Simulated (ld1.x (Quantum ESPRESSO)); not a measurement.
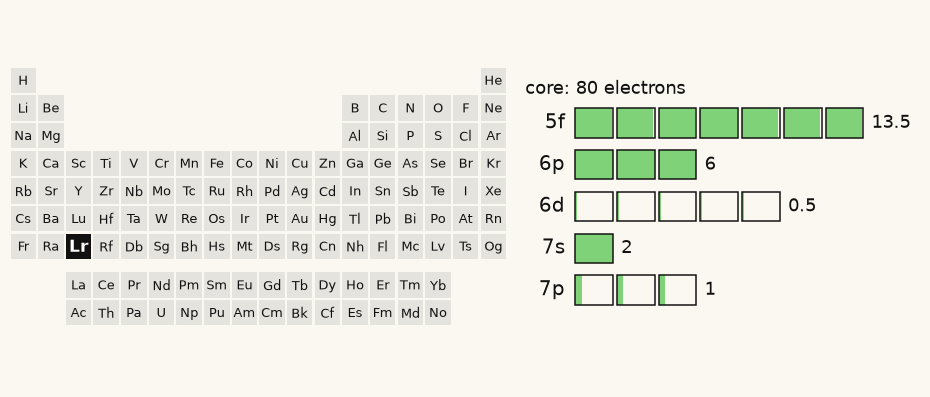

Left, the place of lawrencium in the periodic table; right, the valence shells of the reference configuration: a box for each of the 2l + 1 orbitals, shaded by the share of the shell that is filled, with the electron count at the right.

Pseudopotential generation for Lr (part 1 of 2)

System: lawrencium (Lr, Z = 103), core [Xe] 4f14 5d10 6s2, reference valence 5f13.5 6p6 6d0.5 7s2 7p1, valence charge 23.
Method: TM potential, PBE, scalar-relativistic, made with ld1.x (Quantum ESPRESSO) 7.5.

## The input
```
 &input
   title='Lr', zed=103., rel=1, dft='PBE', iswitch=3,
   config='[Rn] 5f13.5 6d0.5 7s2 7p1',
   nld=4, rlderiv=3.75, eminld=-4.0, emaxld=5.0, deld=0.02
 /
 &inputp
   pseudotype=2, tm=.true., lloc=-1, rcloc=1.90,
   nlcc=.true., new_core_ps=.true., rcore=1.30,
   file_pseudopw='Lr.UPF', file_wfcaegen='ae.wfc', file_wfcncgen='nc.wfc', file_beta='beta', file_chi='chi'
 /
4
7S  1  0   2.00   0.00  2.75  2.75  0.0
6P  2  1   6.00   0.00  1.70  1.70  0.0
6D  3  2   0.50   0.00  3.45  3.45  0.0
5F  4  3  13.50   0.00  1.40  1.40  0.0
 &test
   configts(1)='5f13.5 6p6 6d0.5 7s2 7p1'
 /
```

## Input of the test run
```
 &input
   title='Lr', zed=103., rel=1, dft='PBE', iswitch=2,
   config='[Rn] 5f13.5 6d0.5 7s2 7p1'
 /
 &test
   file_pseudo='Lr.UPF', nconf=8,
   configts(1)='5f13.5 6p6 6d0.5 7s2 7p1',
   configts(2)='5f14 6p6 6d0 7s2 7p1',
   configts(3)='5f14 6p6 6d0 7s2 7p0',
   configts(4)='5f14 6p6 6d0 7s1 7p0',
   configts(5)='5f13 6p6 6d0 7s0 7p0',
   configts(6)='5f14 6p6 6d0 7s0 7p0',
   configts(7)='5f14 6p6 6d1 7s1 7p0',
   configts(8)='5f14 6p6 6d1 7s1 7p1'
 /
```

Hardware: 1 CPU thread, shared host.

Run as:
```bash
ld1.x < Lr.in > Lr.out
```

## The program's output
```
     Program LD1 v.7.5
     --------------------------- All-electron run ----------------------------

     Lr
     scalar relativistic calculation

     atomic number is103.00
     dft =PBE   lsd =0 sic =0 latt =0  beta=0.20 tr2=1.0E-14
     Exchange-correlation= PBE
                           (   1   4   3   4   0   0   0)
     mesh =1301 r(mesh) = 101.01520 a.u. xmin = -7.00 dx = 0.01250
     1 Ry =  13.60569312 eV, c = 137.03599908

     n l     nl                  e(Ry)          e(Ha)          e(eV)
     1 0     1S 1( 2.00)    -11344.9966     -5672.4983   -154356.5419
     2 0     2S 1( 2.00)     -2220.0845     -1110.0423    -30205.7890
     2 1     2P 1( 6.00)     -1751.6606      -875.8303    -23832.5564
     3 0     3S 1( 2.00)      -580.1475      -290.0737     -7893.3085
     3 1     3P 1( 6.00)      -453.5489      -226.7745     -6170.8477
     4 0     4S 1( 2.00)      -157.4316       -78.7158     -2141.9660
     4 1     4P 1( 6.00)      -116.3738       -58.1869     -1583.3463
     3 2     3D 1(10.00)      -364.0158      -182.0079     -4952.6874
     5 0     5S 1( 2.00)       -37.1642       -18.5821      -505.6443
     5 1     5P 1( 6.00)       -23.9000       -11.9500      -325.1755
     4 2     4D 1(10.00)       -82.2454       -41.1227     -1119.0054
     6 0     6S 1( 2.00)        -5.5815        -2.7908       -75.9406
     5 2     5D 1(10.00)       -12.0361        -6.0181      -163.7599
     4 3     4F 1(14.00)       -48.4081       -24.2041      -658.6260
     6 1     6P 1( 6.00)        -2.4998        -1.2499       -34.0118
     5 3     5F 1(13.50)        -1.2475        -0.6237       -16.9727
     6 2     6D 1( 0.50)        -0.2626        -0.1313        -3.5725
     7 0     7S 1( 2.00)        -0.5095        -0.2548        -6.9327
     7 1     7P 1( 1.00)        -0.1453        -0.0727        -1.9772

     final scf error:  3.1E-15 reached in  32 iterations

     Etot =  -75097.957466 Ry,  -37548.978733 Ha,-1021759.763450 eV

     Ekin =   94103.202822 Ry,   47051.601411 Ha, 1280339.299484 eV
     Encl = -195436.808015 Ry,  -97718.404007 Ha,-2659053.234789 eV
     Eh   =   27400.609241 Ry,   13700.304620 Ha,  372804.280711 eV
     Exc  =   -1164.961514 Ry,    -582.480757 Ha,  -15850.108856 eV

     normalization and overlap integrals

     s(1S/1S) =  1.000000  <r> =   0.0114  <r2> =    0.0002  r(max) =   0.0064
     s(2S/2S) =  1.000000  <r> =   0.0478  <r2> =    0.0027  r(max) =   0.0399
     s(2P/2P) =  1.000000  <r> =   0.0463  <r2> =    0.0026  r(max) =   0.0356
     s(3S/3S) =  1.000000  <r> =   0.1238  <r2> =    0.0176  r(max) =   0.1139
     s(3P/3P) =  1.000000  <r> =   0.1312  <r2> =    0.0200  r(max) =   0.1213
     s(4S/4S) =  1.000000  <r> =   0.2653  <r2> =    0.0794  r(max) =   0.2535
     s(4P/4P) =  1.000000  <r> =   0.2917  <r2> =    0.0966  r(max) =   0.2767
     s(3D/3D) =  1.000000  <r> =   0.1202  <r2> =    0.0169  r(max) =   0.0993
     s(5S/5S) =  1.000000  <r> =   0.5342  <r2> =    0.3190  r(max) =   0.5106
     s(5P/5P) =  1.000000  <r> =   0.6102  <r2> =    0.4179  r(max) =   0.5786
     s(4D/4D) =  1.000000  <r> =   0.3012  <r2> =    0.1042  r(max) =   0.2802
     s(6S/6S) =  1.000000  <r> =   1.1641  <r2> =    1.5141  r(max) =   1.0674
     s(5D/5D) =  1.000000  <r> =   0.7012  <r2> =    0.5581  r(max) =   0.6394
     s(4F/4F) =  1.000000  <r> =   0.2897  <r2> =    0.0972  r(max) =   0.2382
     s(6P/6P) =  1.000000  <r> =   1.4873  <r2> =    2.4942  r(max) =   1.3038
     s(5F/5F) =  1.000000  <r> =   0.9752  <r2> =    1.1522  r(max) =   0.7617
     s(6D/6D) =  1.000000  <r> =   2.7134  <r2> =    8.9193  r(max) =   1.9695
     s(7S/7S) =  1.000000  <r> =   3.2505  <r2> =   11.9571  r(max) =   2.7601
     s(7P/7P) =  1.000000  <r> =   5.0756  <r2> =   29.6859  r(max) =   4.1176

     ------------------------ End of All-electron run ------------------------

     --------------------- Generating NC pseudopotential ---------------------

      Generating local potential from pseudized AE potential:
      Matching radius rcloc =   1.9000

      Local pseudo, rcloc= 1.897 Estimated cut-off energy=     6.98 Ry

      Computing core charge for nlcc:

       r > 1.30 : true rho core
      Core charge pseudized with two Bessel functions
      Integrated core pseudo-charge :  12.21

      Wfc   7S  rcut= 2.760  Using Troullier-Martins method

      Wfc   6P  rcut= 1.716  Using Troullier-Martins method

      Wfc   6D  rcut= 3.457  Using Troullier-Martins method

      Wfc   5F  rcut= 1.405  Using Troullier-Martins method

     ------------------- End of pseudopotential generation -------------------

     --------------------------- All-electron run ----------------------------

     Lr
     scalar relativistic calculation

     atomic number is103.00
     dft =PBE   lsd =0 sic =0 latt =0  beta=0.20 tr2=1.0E-14
     Exchange-correlation= PBE
                           (   1   4   3   4   0   0   0)
     mesh =1301 r(mesh) = 101.01520 a.u. xmin = -7.00 dx = 0.01250
     1 Ry =  13.60569312 eV, c = 137.03599908

     n l     nl                  e(Ry)          e(Ha)          e(eV)
     1 0     1S 1( 2.00)    -11344.9966     -5672.4983   -154356.5419
     2 0     2S 1( 2.00)     -2220.0845     -1110.0423    -30205.7890
     2 1     2P 1( 6.00)     -1751.6606      -875.8303    -23832.5564
     3 0     3S 1( 2.00)      -580.1475      -290.0737     -7893.3085
     3 1     3P 1( 6.00)      -453.5489      -226.7745     -6170.8477
     4 0     4S 1( 2.00)      -157.4316       -78.7158     -2141.9660
     4 1     4P 1( 6.00)      -116.3738       -58.1869     -1583.3463
     3 2     3D 1(10.00)      -364.0158      -182.0079     -4952.6874
     5 0     5S 1( 2.00)       -37.1642       -18.5821      -505.6443
     5 1     5P 1( 6.00)       -23.9000       -11.9500      -325.1755
     4 2     4D 1(10.00)       -82.2454       -41.1227     -1119.0054
     6 0     6S 1( 2.00)        -5.5815        -2.7908       -75.9406
     5 2     5D 1(10.00)       -12.0361        -6.0181      -163.7599
     4 3     4F 1(14.00)       -48.4081       -24.2041      -658.6260
     6 1     6P 1( 6.00)        -2.4998        -1.2499       -34.0118
     5 3     5F 1(13.50)        -1.2475        -0.6237       -16.9727
     6 2     6D 1( 0.50)        -0.2626        -0.1313        -3.5725
     7 0     7S 1( 2.00)        -0.5095        -0.2548        -6.9327
     7 1     7P 1( 1.00)        -0.1453        -0.0727        -1.9772

     final scf error:  3.1E-15 reached in  32 iterations

     Etot =  -75097.957466 Ry,  -37548.978733 Ha,-1021759.763450 eV

     Ekin =   94103.202822 Ry,   47051.601411 Ha, 1280339.299484 eV
     Encl = -195436.808015 Ry,  -97718.404007 Ha,-2659053.234789 eV
     Eh   =   27400.609241 Ry,   13700.304620 Ha,  372804.280711 eV
     Exc  =   -1164.961514 Ry,    -582.480757 Ha,  -15850.108856 eV

     normalization and overlap integrals

     s(1S/1S) =  1.000000  <r> =   0.0114  <r2> =    0.0002  r(max) =   0.0064
     s(2S/2S) =  1.000000  <r> =   0.0478  <r2> =    0.0027  r(max) =   0.0399
     s(2P/2P) =  1.000000  <r> =   0.0463  <r2> =    0.0026  r(max) =   0.0356
     s(3S/3S) =  1.000000  <r> =   0.1238  <r2> =    0.0176  r(max) =   0.1139
     s(3P/3P) =  1.000000  <r> =   0.1312  <r2> =    0.0200  r(max) =   0.1213
     s(4S/4S) =  1.000000  <r> =   0.2653  <r2> =    0.0794  r(max) =   0.2535
     s(4P/4P) =  1.000000  <r> =   0.2917  <r2> =    0.0966  r(max) =   0.2767
     s(3D/3D) =  1.000000  <r> =   0.1202  <r2> =    0.0169  r(max) =   0.0993
     s(5S/5S) =  1.000000  <r> =   0.5342  <r2> =    0.3190  r(max) =   0.5106
     s(5P/5P) =  1.000000  <r> =   0.6102  <r2> =    0.4179  r(max) =   0.5786
     s(4D/4D) =  1.000000  <r> =   0.3012  <r2> =    0.1042  r(max) =   0.2802
     s(6S/6S) =  1.000000  <r> =   1.1641  <r2> =    1.5141  r(max) =   1.0674
     s(5D/5D) =  1.000000  <r> =   0.7012  <r2> =    0.5581  r(max) =   0.6394
     s(4F/4F) =  1.000000  <r> =   0.2897  <r2> =    0.0972  r(max) =   0.2382
     s(6P/6P) =  1.000000  <r> =   1.4873  <r2> =    2.4942  r(max) =   1.3038
     s(5F/5F) =  1.000000  <r> =   0.9752  <r2> =    1.1522  r(max) =   0.7617
     s(6D/6D) =  1.000000  <r> =   2.7134  <r2> =    8.9193  r(max) =   1.9695
     s(7S/7S) =  1.000000  <r> =   3.2505  <r2> =   11.9571  r(max) =   2.7601
     s(7P/7P) =  1.000000  <r> =   5.0756  <r2> =   29.6859  r(max) =   4.1176

     ------------------------ End of All-electron run ------------------------

     Computing logarithmic derivative in   3.74919
     Computing logarithmic derivative in   3.74919
     Computing the partial wave expansion
     R is outside the sphere for l=    0 j= 0.00
     R is outside the sphere for l=    1 j= 0.00
     R is outside the sphere for l=    2 j= 0.00
     R is outside the sphere for l=    3 j= 0.00

     ---------------------- Testing the pseudopotential ----------------------

     Lr
     scalar relativistic calculation

     atomic number is103.00   valence charge is 23.00
     dft =PBE   lsd =0 sic =0 latt =0  beta=0.20 tr2=1.0E-14
     mesh =1301 r(mesh) = 101.01520 xmin = -7.00 dx = 0.01250

     n l     nl             e AE (Ry)        e PS (Ry)    De AE-PS (Ry)
     4 3     5F   1(13.50)       -1.24747       -1.24748        0.00001
     2 1     6P   1( 6.00)       -2.49982       -2.49983        0.00002
     3 2     6D   1( 0.50)       -0.26257       -0.26257        0.00000
     1 0     7S   1( 2.00)       -0.50954       -0.50954        0.00000
     3 1     7P   1( 1.00)       -0.14532       -0.14551        0.00019

     eps = 1.0E-14  iter = 11

     Etot =  -75097.957466 Ry,  -37548.978733 Ha,-1021759.763450 eV
     Etotps =  -396.223572 Ry,    -198.111786 Ha,   -5390.896331 eV

     Ekin =     311.052200 Ry,     155.526100 Ha,    4232.080772 eV
     Encl =    -819.652480 Ry,    -409.826240 Ha,  -11151.940111 eV
     Ehrt =     347.422326 Ry,     173.711163 Ha,    4726.921548 eV
     Ecxc =     -66.250261 Ry,     -33.125131 Ha,    -901.380722 eV
     (Ecc =     -22.087857 Ry,     -11.043928 Ha,    -300.520604 eV)
     Epseu=    -168.795356 Ry,     -84.397678 Ha,   -2296.577819 eV

     ---------------------- End of pseudopotential test ----------------------
```

## Output of the test run (extracts)
```
     ---------------------- Testing the pseudopotential ----------------------

     Lr
     scalar relativistic calculation

     atomic number is103.00   valence charge is 23.00
     dft =PBE   lsd =0 sic =0 latt =0  beta=0.20 tr2=1.0E-14
     mesh =1301 r(mesh) = 101.01520 xmin = -7.00 dx = 0.01250

     n l     nl             e AE (Ry)        e PS (Ry)    De AE-PS (Ry)
     4 3     5F   1(13.50)       -1.24747       -1.24748        0.00001
     2 1     6P   1( 6.00)       -2.49982       -2.49983        0.00002
     3 2     6D   1( 0.50)       -0.26257       -0.26257        0.00000
     1 0     7S   1( 2.00)       -0.50954       -0.50954        0.00000
     3 1     7P   1( 1.00)       -0.14532       -0.14551        0.00019

     eps = 8.9E-16  iter = 12

     Etot =  -75097.957466 Ry,  -37548.978733 Ha,-1021759.763441 eV
     Etotps =  -396.223570 Ry,    -198.111785 Ha,   -5390.896305 eV

     Ekin =     311.052204 Ry,     155.526102 Ha,    4232.080829 eV
     Encl =    -819.652478 Ry,    -409.826239 Ha,  -11151.940087 eV
     Ehrt =     347.422324 Ry,     173.711162 Ha,    4726.921520 eV
     Ecxc =     -66.250261 Ry,     -33.125131 Ha,    -901.380722 eV
     (Ecc =     -22.087857 Ry,     -11.043928 Ha,    -300.520604 eV)
     Epseu=    -168.795358 Ry,     -84.397679 Ha,   -2296.577845 eV

     ---------------------- End of pseudopotential test ----------------------

     ---------------------- Testing the pseudopotential ----------------------

     Lr
     scalar relativistic calculation

     atomic number is103.00   valence charge is 23.00
     dft =PBE   lsd =0 sic =0 latt =0  beta=0.20 tr2=1.0E-14
     mesh =1301 r(mesh) = 101.01520 xmin = -7.00 dx = 0.01250

     n l     nl             e AE (Ry)        e PS (Ry)    De AE-PS (Ry)
     4 3     5F   1(14.00)       -1.05286       -1.03853       -0.01433  !
     2 1     6P   1( 6.00)       -2.37763       -2.37339       -0.00424
     3 2     6D   1( 0.00)       -0.21694       -0.21759        0.00066
     1 0     7S   1( 2.00)       -0.48318       -0.48693        0.00375
     3 1     7P   1( 1.00)       -0.13941       -0.13901       -0.00040

     eps = 6.2E-15  iter = 19

     Etot =  -75098.415053 Ry,  -37549.207526 Ha,-1021765.989230 eV
     Etotps =  -396.674993 Ry,    -198.337497 Ha,   -5397.038229 eV
     dEtot_ae =      -0.457587 Ry
     dEtot_ps =      -0.451423 Ry,   Delta E=      -0.006164 Ry

     Ekin =     315.775410 Ry,     157.887705 Ha,    4296.343320 eV
     Encl =    -824.704529 Ry,    -412.352264 Ha,  -11220.676735 eV
     Ehrt =     351.189037 Ry,     175.594518 Ha,    4778.170262 eV
     Ecxc =     -66.683131 Ry,     -33.341566 Ha,    -907.270222 eV
     (Ecc =     -22.087857 Ry,     -11.043928 Ha,    -300.520604 eV)
     Epseu=    -172.251780 Ry,     -86.125890 Ha,   -2343.604855 eV

     ---------------------- End of pseudopotential test ----------------------

     ---------------------- Testing the pseudopotential ----------------------

     Lr
     scalar relativistic calculation

     atomic number is103.00   valence charge is 23.00
     dft =PBE   lsd =0 sic =0 latt =0  beta=0.20 tr2=1.0E-14
     mesh =1301 r(mesh) = 101.01520 xmin = -7.00 dx = 0.01250

     n l     nl             e AE (Ry)        e PS (Ry)    De AE-PS (Ry)
     4 3     5F   1(14.00)       -1.44912       -1.44254       -0.00658  !
     2 1     6P   1( 6.00)       -2.77325       -2.77532        0.00208
     3 2     6D   1( 0.00)       -0.58950       -0.59805        0.00855  !
     1 0     7S   1( 2.00)       -0.84315       -0.85670        0.01355  !
     3 1     7P   1( 0.00)       -0.43690       -0.45281        0.01590  !

     eps = 7.3E-15  iter = 11

     Etot =  -75098.131223 Ry,  -37549.065611 Ha,-1021762.127526 eV
     Etotps =  -396.383940 Ry,    -198.191970 Ha,   -5393.078250 eV
     dEtot_ae =      -0.173757 Ry
     dEtot_ps =      -0.160370 Ry,   Delta E=      -0.013387 Ry

     Ekin =     315.588520 Ry,     157.794260 Ha,    4293.800557 eV
     Encl =    -815.435045 Ry,    -407.717522 Ha,  -11094.558982 eV
     Ehrt =     342.176170 Ry,     171.088085 Ha,    4655.543970 eV
     Ecxc =     -66.390971 Ry,     -33.195486 Ha,    -903.295178 eV
     (Ecc =     -22.087857 Ry,     -11.043928 Ha,    -300.520604 eV)
     Epseu=    -172.322615 Ry,     -86.161307 Ha,   -2344.568616 eV

     ---------------------- End of pseudopotential test ----------------------

     ---------------------- Testing the pseudopotential ----------------------

     Lr
     scalar relativistic calculation

     atomic number is103.00   valence charge is 23.00
     dft =PBE   lsd =0 sic =0 latt =0  beta=0.20 tr2=1.0E-14
     mesh =1301 r(mesh) = 101.01520 xmin = -7.00 dx = 0.01250

     n l     nl             e AE (Ry)        e PS (Ry)    De AE-PS (Ry)
     4 3     5F   1(14.00)       -2.07431       -2.05973       -0.01459  !
     2 1     6P   1( 6.00)       -3.39345       -3.39270       -0.00075
     3 2     6D   1( 0.00)       -1.13868       -1.14951        0.01083  !
     1 0     7S   1( 1.00)       -1.34337       -1.36361        0.02024  !
     3 1     7P   1( 0.00)       -0.85074       -0.87719        0.02644  !

     eps = 6.2E-15  iter = 10

     Etot =  -75097.042180 Ry,  -37548.521090 Ha,-1021747.310339 eV
     Etotps =  -395.277065 Ry,    -197.638532 Ha,   -5378.018443 eV
     dEtot_ae =       0.915286 Ry
     dEtot_ps =       0.946505 Ry,   Delta E=      -0.031219 Ry

     Ekin =     315.770631 Ry,     157.885316 Ha,    4296.278304 eV
     Encl =    -801.236005 Ry,    -400.618003 Ha,  -10901.371205 eV
     Ehrt =     328.960659 Ry,     164.480330 Ha,    4475.737778 eV
     Ecxc =     -65.954771 Ry,     -32.977386 Ha,    -897.360377 eV
     (Ecc =     -22.087857 Ry,     -11.043928 Ha,    -300.520604 eV)
     Epseu=    -172.817579 Ry,     -86.408789 Ha,   -2351.302945 eV

     ---------------------- End of pseudopotential test ----------------------

     ---------------------- Testing the pseudopotential ----------------------

     Lr
     scalar relativistic calculation

     atomic number is103.00   valence charge is 23.00
     dft =PBE   lsd =0 sic =0 latt =0  beta=0.20 tr2=1.0E-14
     mesh =1301 r(mesh) = 101.01520 xmin = -7.00 dx = 0.01250

     n l     nl             e AE (Ry)        e PS (Ry)    De AE-PS (Ry)
     4 3     5F   1(13.00)       -4.05173       -4.04404       -0.00769  !
     2 1     6P   1( 6.00)       -5.18338       -5.18117       -0.00222
     3 2     6D   1( 0.00)       -2.63374       -2.63563        0.00190
     1 0     7S   1( 0.00)       -2.62277       -2.89035        0.26757  !
     3 1     7P   1( 0.00)       -1.90008       -1.95540        0.05532  !

     eps = 3.5E-15  iter =  9

     Etot =  -75092.030990 Ry,  -37546.015495 Ha,-1021679.129629 eV
     Etotps =  -390.264239 Ry,    -195.132120 Ha,   -5309.815476 eV
     dEtot_ae =       5.926476 Ry
     dEtot_ps =       5.959331 Ry,   Delta E=      -0.032855 Ry

     Ekin =     305.248581 Ry,     152.624291 Ha,    4153.118523 eV
     Encl =    -754.952605 Ry,    -377.476302 Ha,  -10271.653465 eV
     Ehrt =     290.363486 Ry,     145.181743 Ha,    3950.596487 eV
     Ecxc =     -63.864473 Ry,     -31.932236 Ha,    -868.920419 eV
     (Ecc =     -22.087857 Ry,     -11.043928 Ha,    -300.520604 eV)
     Epseu=    -167.059229 Ry,     -83.529614 Ha,   -2272.956602 eV

     ---------------------- End of pseudopotential test ----------------------

     ---------------------- Testing the pseudopotential ----------------------

     Lr
     scalar relativistic calculation

     atomic number is103.00   valence charge is 23.00
     dft =PBE   lsd =0 sic =0 latt =0  beta=0.20 tr2=1.0E-14
     mesh =1301 r(mesh) = 101.01520 xmin = -7.00 dx = 0.01250

     n l     nl             e AE (Ry)        e PS (Ry)    De AE-PS (Ry)
     4 3     5F   1(14.00)       -2.75998       -2.73371       -0.02628  !
     2 1     6P   1( 6.00)       -4.06989       -4.06503       -0.00486
     3 2     6D   1( 0.00)       -1.73973       -1.75265        0.01292  !
     1 0     7S   1( 0.00)       -1.87914       -1.90974        0.03060  !
     3 1     7P   1( 0.00)       -1.28564       -1.34274        0.05710  !

     eps = 2.0E-16  iter =  9

     Etot =  -75095.432234 Ry,  -37547.716117 Ha,-1021725.405915 eV
     Etotps =  -393.643829 Ry,    -196.821915 Ha,   -5355.797140 eV
     dEtot_ae =       2.525232 Ry
     dEtot_ps =       2.579741 Ry,   Delta E=      -0.054509 Ry

     Ekin =     316.048134 Ry,     158.024067 Ha,    4300.053928 eV
     Encl =    -785.700747 Ry,    -392.850373 Ha,  -10690.003245 eV
     Ehrt =     315.112086 Ry,     157.556043 Ha,    4287.318336 eV
     Ecxc =     -65.517004 Ry,     -32.758502 Ha,    -891.404253 eV
     (Ecc =     -22.087857 Ry,     -11.043928 Ha,    -300.520604 eV)
     Epseu=    -173.586298 Ry,     -86.793149 Ha,   -2361.761906 eV

     ---------------------- End of pseudopotential test ----------------------
```

(Continued in part 2.) Outcome of the run: generated, with a ghost state.

Timing: the calculation behind this took 2 s on one thread (processor not recorded).
